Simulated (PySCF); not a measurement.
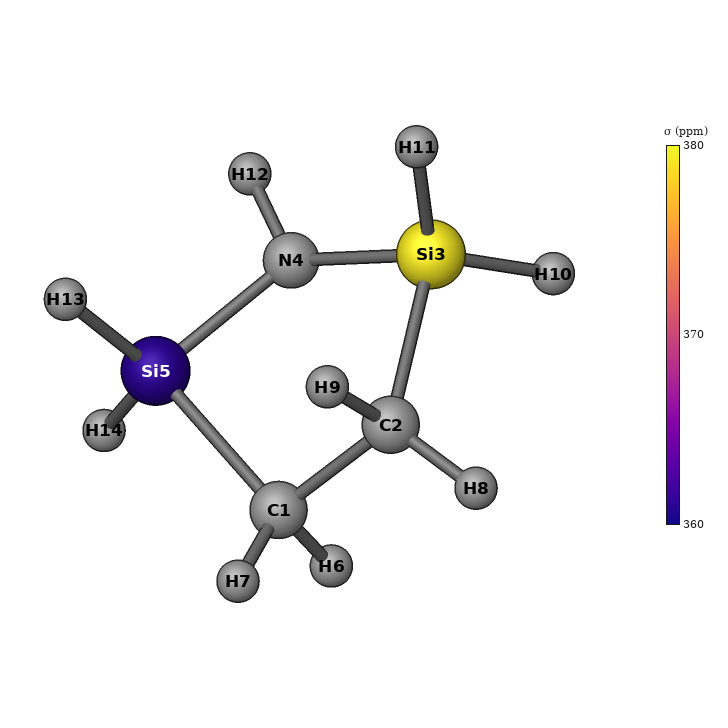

Atoms are coloured by their isotropic NMR shieldings (Si only, the others grey). Geometry: a frame of a GFN2-xTB molecular-dynamics simulation, not a minimum. Properties computed with GIAO PBE0/pcSseg-1 NMR shielding, non-relativistic, gas phase (PySCF 2.14.0).

List the isotropic NMR shieldings of the Si atoms.

| atom | σ (ppm) |
| --- | --- |
| Si3 | 379.3 |
| Si5 | 361.0 |

The PBE0/pcSseg-1 NMR shielding run behind this (14 atoms in its input) took 35 s on one thread (processor not recorded).
